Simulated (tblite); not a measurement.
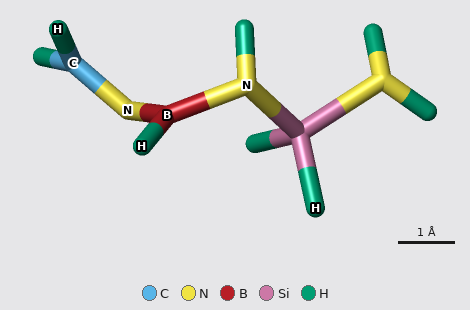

The structure as given in the input (stick view, seen at a tilt). Bond lengths as drawn: B–H 1.18 Å, B–N 1.49 to 1.53 Å, C–H 1.09 to 1.10 Å, C–N 1.30 Å, H–N 1.02 to 1.06 Å, H–Si 1.46 to 1.48 Å and N–Si 1.79 to 1.80 Å.

# Run report: CH$_{8}$BN$_{3}$Si, geometry relaxation

CH$_{8}$BN$_{3}$Si, computed with GFN2-xTB geometry optimisation, gas phase (tblite 0.8.0).

It belongs to a series of runs on one base structure; here: H on B replaced by N=CH2.

## Input
```
{"job": {"kind": "relax", "xc": "GFN2-xTB", "basis": "xTB"}, "charge": 0, "multiplicity": 1}
C      2.738600    -0.455000     0.503800
N      1.625100    -0.805300    -0.064500
B      1.054600     0.179900    -1.021700
N     -0.229500     0.906000    -0.620900
Si    -1.434900    -0.381500    -0.257000
N     -2.739400     0.401000     0.686100
H      3.200100     0.517500     0.276800
H      3.202900    -1.135300     1.223800
H      1.489600     0.353300    -2.104100
H     -0.027300     1.374300     0.302800
H     -1.911200    -0.864100    -1.574600
H     -0.824100    -1.515700     0.438400
H     -2.482600     0.538000     1.682800
H     -3.662500     0.006500     0.506200
```

The first line tells a small driver script what to run in tblite; the rest is the geometry in Å.

Machine: 1 CPU thread, shared host.

Command:
```bash
OMP_NUM_THREADS=1 python <driver script> task.json out
```

## What the program printed
```
step      E/eV     max force
  0    -488.35378    3.553
  1    -488.64470    2.869
  2    -488.84265    1.012
  3    -488.91082    0.670
  4    -488.96070    0.756
  5    -489.00358    0.837
  6    -489.10150    1.061
  7    -489.21319    1.368
  8    -489.32089    1.187
  9    -489.40731    0.705
 10    -489.49862    0.711
 11    -489.54019    0.766
 12    -489.58615    0.763
 13    -489.61788    0.571
 14    -489.63431    0.512
 15    -489.64513    0.271
 16    -489.65358    0.239
 17    -489.66930    0.332
 18    -489.68437    0.404
 19    -489.70157    0.332
 20    -489.71037    0.295
 21    -489.71596    0.200
 22    -489.72169    0.245
 23    -489.73033    0.263
 24    -489.73817    0.334
 25    -489.74497    0.222
 26    -489.75158    0.317
 27    -489.76197    0.398
 28    -489.77259    0.343
 29    -489.78161    0.231
 30    -489.78621    0.212
 31    -489.79009    0.217
 32    -489.79488    0.182
 33    -489.80618    0.196
 34    -489.81111    0.244
 35    -489.81643    0.215
 36    -489.82180    0.223
 37    -489.83025    0.252
 38    -489.83897    0.271
 39    -489.84707    0.357
 40    -489.85456    0.365
 41    -489.86216    0.306
 42    -489.87185    0.251
 43    -489.88270    0.197
 44    -489.88637    0.193
 45    -489.88960    0.225
 46    -489.89579    0.257
 47    -489.90646    0.344
 48    -489.91858    0.395
 49    -489.92680    0.282
 50    -489.93054    0.504
 51    -489.93504    0.175
 52    -489.93768    0.151
 53    -489.94483    0.222
 54    -489.95075    0.253
 55    -489.95586    0.239
 56    -489.96141    0.226
 57    -489.96859    0.206
 58    -489.97586    0.272
 59    -489.97891    0.591
 60    -489.98318    0.159
 61    -489.98591    0.156
 62    -489.98987    0.183
 63    -489.99236    0.147
 64    -489.99481    0.158
 65    -489.99618    0.163
 66    -489.99722    0.071
 67    -489.99811    0.079
 68    -489.99930    0.082
 69    -489.99999    0.071
 70    -490.00096    0.065
 71    -490.00188    0.066
 72    -490.00273    0.077
 73    -490.00346    0.084
 74    -490.00431    0.085
 75    -490.00538    0.110
 76    -490.00655    0.112
 77    -490.00769    0.094
 78    -490.00894    0.085
 79    -490.00993    0.068
 80    -490.01143    0.119
 81    -490.01350    0.112
 82    -490.01531    0.203
 83    -490.01625    0.211
 84    -490.01812    0.104
 85    -490.01921    0.114
 86    -490.02190    0.134
 87    -490.02327    0.143
 88    -490.02404    0.154
 89    -490.02463    0.087
 90    -490.02519    0.094
 91    -490.02585    0.072
 92    -490.02734    0.089
 93    -490.02795    0.079
 94    -490.02925    0.066
 95    -490.03015    0.073
 96    -490.03074    0.073
 97    -490.03124    0.089
 98    -490.03177    0.060
 99    -490.03252    0.075
100    -490.03346    0.058
101    -490.03400    0.049
102    -490.03429    0.048
103    -490.03446    0.032
104    -490.03465    0.029
105    -490.03484    0.031
106    -490.03504    0.045
107    -490.03524    0.044
108    -490.03552    0.051
109    -490.03584    0.042
110    -490.03615    0.053
111    -490.03639    0.047
112    -490.03658    0.042
113    -490.03675    0.033
114    -490.03694    0.038
115    -490.03717    0.054
116    -490.03752    0.093
117    -490.03802    0.065
118    -490.03862    0.082
119    -490.03908    0.054
120    -490.03932    0.049
121    -490.03950    0.059
122    -490.03968    0.038
123    -490.04006    0.041
124    -490.04028    0.043
125    -490.04062    0.057
126    -490.04107    0.067
127    -490.04178    0.069
128    -490.04265    0.080
129    -490.04321    0.056
130    -490.04348    0.063
131    -490.04377    0.031
132    -490.04386    0.021
133    -490.04392    0.017
134    -490.04405    0.028
135    -490.04417    0.024
136    -490.04435    0.023
137    -490.04456    0.027
138    -490.04484    0.028
139    -490.04512    0.024
140    -490.04532    0.019
141    -490.04543    0.020
142    -490.04547    0.020
143    -490.04551    0.022
144    -490.04556    0.017
145    -490.04562    0.021
146    -490.04569    0.021
147    -490.04579    0.026
148    -490.04589    0.025
149    -490.04597    0.019
150    -490.04601    0.015
151    -490.04603    0.016
152    -490.04604    0.019
153    -490.04605    0.021
154    -490.04607    0.023
155    -490.04610    0.023
156    -490.04614    0.020
157    -490.04622    0.023
158    -490.04635    0.024
159    -490.04652    0.026
160    -490.04664    0.027
161    -490.04670    0.012
162    -490.04671    0.013
163    -490.04671    0.004
```

## Trajectory as extended XYZ (Å, eV, eV/Å), 8 of the 164 frames kept, from step=0 to step=163
```
14
Properties=species:S:1:pos:R:3:forces:R:3 step=0 energy=-488.35378
C     2.7386   -0.4550    0.5038   -2.1770  -0.9880  -0.9090
N     1.6251   -0.8053   -0.0645    2.4100   2.6080  -0.1320
B     1.0546    0.1799   -1.0217   -1.4800  -0.1290   0.8520
N    -0.2295    0.9060   -0.6209    1.3060  -1.4410   1.4280
Si   -1.4349   -0.3815   -0.2570   -0.4600   1.1530  -0.1020
N    -2.7394    0.4010    0.6861    1.2930  -0.5410  -0.3150
H     3.2001    0.5175    0.2768    0.1390  -0.4270   0.3850
H     3.2029   -1.1353    1.2238   -0.0970   0.3130  -0.2350
H     1.4896    0.3533   -2.1041   -0.1160  -0.2560   0.2460
H    -0.0273    1.3743    0.3028   -0.3900  -0.4480  -1.2550
H    -1.9112   -0.8641   -1.5746   -0.0310   0.2520   0.3300
H    -0.8241   -1.5157    0.4384   -0.1450  -0.1100   0.1600
H    -2.4826    0.5380    1.6828   -0.8120  -0.2600  -1.0570
H    -3.6625    0.0065    0.5062    0.5610   0.2720   0.6040
14
Properties=species:S:1:pos:R:3:forces:R:3 step=23 energy=-489.73033
C     2.9852   -0.2478    0.5347    0.0680   0.0590   0.1340
N     2.1451    0.0809   -0.3134    0.1930  -0.0340   0.0660
B     1.0310    0.1673   -1.0855   -0.0760   0.0030   0.2520
N    -0.1860    0.6056   -0.4445   -0.1660   0.0200   0.0050
Si   -1.5405   -0.4476   -0.2816   -0.0440  -0.0890   0.1310
N    -2.7366    0.4215    0.6244    0.0620  -0.0370  -0.0840
H     3.7111    0.4656    0.9400   -0.0360  -0.0720  -0.1520
H     3.0500   -1.2654    0.9436   -0.0490   0.1570  -0.0980
H     1.0433   -0.1198   -2.2113    0.0440  -0.0670  -0.1640
H    -0.0454    1.2412    0.3282   -0.0090  -0.1190   0.0470
H    -2.0979   -0.8159   -1.5789   -0.0520   0.1500  -0.0590
H    -1.1346   -1.7145    0.3824   -0.0410   0.0200   0.0260
H    -2.5424    0.6681    1.5846    0.0000  -0.0250  -0.1270
H    -3.6829    0.0805    0.5551    0.1050   0.0360   0.0230
14
Properties=species:S:1:pos:R:3:forces:R:3 step=47 energy=-489.90646
C     3.2092    0.0000    0.4354   -0.0300   0.0970  -0.1250
N     2.2647    0.3405   -0.2940    0.0420  -0.0330   0.1270
B     1.0295   -0.0123   -0.8058   -0.2940   0.0640  -0.0610
N    -0.1901    0.2424   -0.1287   -0.0170  -0.1760   0.0180
Si   -1.7207   -0.5431   -0.3770    0.2570   0.1940  -0.1200
N    -2.7838    0.4616    0.5310   -0.0490  -0.0320  -0.0380
H     4.0990    0.6180    0.5219    0.0110   0.0920   0.0760
H     3.2089   -0.9316    1.0032    0.1320  -0.1330   0.0420
H     1.0022   -0.4346   -1.8940    0.0090  -0.1780  -0.0700
H    -0.0977    0.7456    0.7420   -0.0210  -0.0420   0.0050
H    -2.1134   -0.4678   -1.7828   -0.0270   0.0410   0.0020
H    -1.6911   -1.9681    0.0312    0.0510   0.0940   0.0540
H    -2.4650    0.8655    1.3949   -0.0390   0.0060   0.0730
H    -3.7522    0.2035    0.6004   -0.0270   0.0060   0.0170
14
Properties=species:S:1:pos:R:3:forces:R:3 step=70 energy=-490.00096
C     3.3519    0.0978    0.3826   -0.0180  -0.0290   0.0050
N     2.2310    0.0704   -0.1388    0.0480   0.0260  -0.0220
B     1.0143   -0.2619   -0.6588    0.0100  -0.0070   0.0090
N    -0.1959    0.0338    0.0192   -0.0250  -0.0090  -0.0080
Si   -1.7886   -0.4457   -0.4437    0.0210   0.0230  -0.0320
N    -2.8493    0.5202    0.5130   -0.0040   0.0210  -0.0050
H     4.0026    0.9722    0.2990   -0.0450  -0.0460   0.0060
H     3.7527   -0.7474    0.9532    0.0200   0.0600  -0.0100
H     0.9872   -0.7561   -1.7204    0.0190  -0.0170  -0.0020
H    -0.0939    0.5075    0.9034   -0.0460  -0.0030   0.0030
H    -2.0639   -0.1070   -1.8436    0.0050  -0.0050   0.0270
H    -1.9628   -1.8975   -0.2309    0.0150  -0.0070   0.0080
H    -2.5661    0.8740    1.4116    0.0010  -0.0590   0.0080
H    -3.8199    0.2593    0.5320   -0.0010   0.0510   0.0140
14
Properties=species:S:1:pos:R:3:forces:R:3 step=93 energy=-490.02795
C     3.3628    0.1609    0.3628    0.0240   0.0110  -0.0050
N     2.2284   -0.1293   -0.0305   -0.0140  -0.0150  -0.0360
B     1.0159   -0.4081   -0.5839    0.0270   0.0160   0.0070
N    -0.2055   -0.0642    0.0494    0.0030  -0.0370  -0.0100
Si   -1.8078   -0.4132   -0.4848    0.0540   0.0110   0.0570
N    -2.7625    0.5756    0.5621   -0.0680  -0.0100  -0.0070
H     3.8435    1.1133    0.1230   -0.0190  -0.0010  -0.0250
H     3.9547   -0.5230    0.9748   -0.0180  -0.0080   0.0430
H     1.0062   -0.9660   -1.6153    0.0120  -0.0050   0.0110
H    -0.1359    0.4607    0.9080    0.0390  -0.0080  -0.0210
H    -2.0697    0.0646   -1.8422   -0.0210   0.0120  -0.0130
H    -2.0709   -1.8635   -0.3834    0.0170   0.0180  -0.0220
H    -2.6078    0.5057    1.5557   -0.0240   0.0020   0.0000
H    -3.7519    0.6059    0.3821   -0.0140   0.0140   0.0200
14
Properties=species:S:1:pos:R:3:forces:R:3 step=116 energy=-490.03752
C     3.3534    0.1946    0.3491   -0.0620   0.0330  -0.0610
N     2.2411   -0.2009   -0.0176    0.0590  -0.0180   0.0260
B     1.0311   -0.5039   -0.5647   -0.0130   0.0030   0.0140
N    -0.1826   -0.1064    0.0552   -0.0180  -0.0020   0.0150
Si   -1.7978   -0.3629   -0.4910    0.0010  -0.0150  -0.0060
N    -2.7535    0.5622    0.6140    0.0000   0.0030   0.0100
H     3.7923    1.1267   -0.0183    0.0100   0.0000   0.0170
H     3.9599   -0.3682    1.0602    0.0010  -0.0280   0.0100
H     1.0159   -1.1414   -1.5485    0.0000  -0.0020   0.0210
H    -0.0917    0.4472    0.8936    0.0200   0.0180  -0.0220
H    -2.0558    0.2265   -1.8070   -0.0090   0.0100  -0.0110
H    -2.0915   -1.8083   -0.5034    0.0150   0.0020  -0.0160
H    -2.7071    0.3353    1.5950    0.0170   0.0020   0.0040
H    -3.7144    0.7189    0.3613   -0.0200  -0.0040  -0.0020
14
Properties=species:S:1:pos:R:3:forces:R:3 step=140 energy=-490.04532
C     3.3449    0.1846    0.3434    0.0020  -0.0050   0.0120
N     2.2335   -0.2713    0.0524   -0.0050   0.0100  -0.0010
B     1.0210   -0.5720   -0.4962   -0.0060  -0.0080   0.0070
N    -0.1875   -0.0612    0.0446    0.0080   0.0000  -0.0120
Si   -1.7931   -0.2848   -0.5431   -0.0160  -0.0050   0.0010
N    -2.7669    0.5111    0.6428    0.0020  -0.0040   0.0140
H     3.7748    1.0594   -0.1536    0.0080  -0.0070   0.0060
H     3.9600   -0.2715    1.1220   -0.0050   0.0080  -0.0160
H     0.9952   -1.3301   -1.3895    0.0080   0.0020   0.0010
H    -0.0905    0.5969    0.8026    0.0080   0.0090   0.0030
H    -2.0630    0.4331   -1.7949   -0.0070   0.0010   0.0020
H    -2.0377   -1.7261   -0.7132    0.0030  -0.0040  -0.0020
H    -2.6400    0.2629    1.6120   -0.0010  -0.0030  -0.0160
H    -3.7513    0.5886    0.4487    0.0020   0.0080  -0.0010
14
Properties=species:S:1:pos:R:3:forces:R:3 step=163 energy=-490.04671
C     3.3541    0.1794    0.3517    0.0010   0.0030   0.0010
N     2.2313   -0.2068    0.0104   -0.0020  -0.0010  -0.0020
B     1.0200   -0.5587   -0.5022    0.0010   0.0000   0.0010
N    -0.1902   -0.0220    0.0105    0.0000   0.0010   0.0010
Si   -1.8011   -0.2836   -0.5463    0.0000  -0.0010   0.0010
N    -2.7688    0.4866    0.6614   -0.0010   0.0010   0.0020
H     3.8618    1.0148   -0.1380    0.0000  -0.0010   0.0000
H     3.9023   -0.2981    1.1668    0.0020  -0.0010   0.0010
H     1.0020   -1.3581   -1.3588   -0.0010   0.0010   0.0000
H    -0.0910    0.6778    0.7305   -0.0010  -0.0020  -0.0030
H    -2.1202    0.4305   -1.7890    0.0000   0.0000   0.0000
H    -2.0086   -1.7305   -0.7155    0.0000   0.0000   0.0000
H    -2.6391    0.2128    1.6230    0.0000   0.0000  -0.0010
H    -3.7533    0.5755    0.4733    0.0000   0.0000   0.0000
```

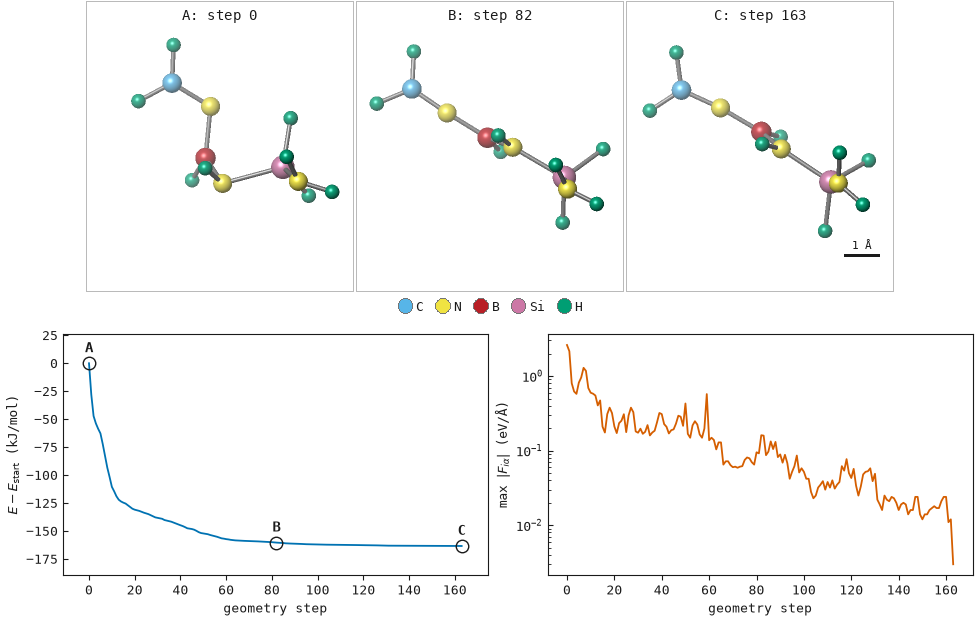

Frames of the relaxation (ball-and-stick view, seen at a tilt) above the curves, on which the letters mark them (steps are counted from 0).

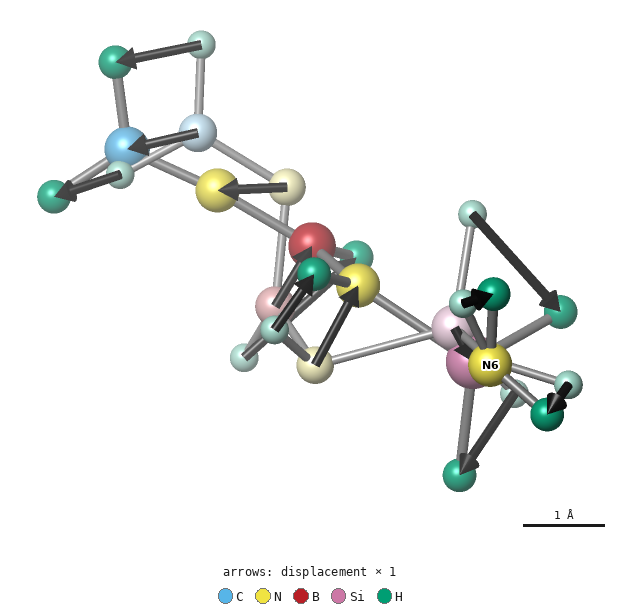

Start (faint) and end (solid) with the displacements as black arrows, at true length (ball-and-stick view, seen at a tilt). The two geometries are laid on each other by the best rigid fit. The largest move after the best rigid fit is that of H9, 1.87 Å. By element the largest moves are H 1.87 Å, N 1.13 Å, C 0.90 Å, B 0.88 Å, Si 0.48 Å. Among the contacts that change: N2–B3 1.487 → 1.362 Å, B3–N4 1.529 → 1.420 Å, N4–Si5 1.801 → 1.724 Å, C1–N2 1.298 → 1.235 Å. Among the angles that change: C1–N2–B3 115.6° → 173.4°, B3–N4–Si5 106.0° → 128.5°, Si5–N4–H10 105.6° → 115.3°. After 163 geometry steps the energy has fallen by 163.3 kJ/mol. Largest force component: 2.6 eV/Å at the start, 0.003 eV/Å at the end. (Atoms are counted from 1 in the order of the input.)

## Key numbers

```tsv
quantity	value
outcome	converged
total energy	−490.0467 eV
wall time	0.72 s
peak memory	0.18 GiB
```

Hardware used: one thread of Arm Neoverse V2. The machine was shared with other jobs.
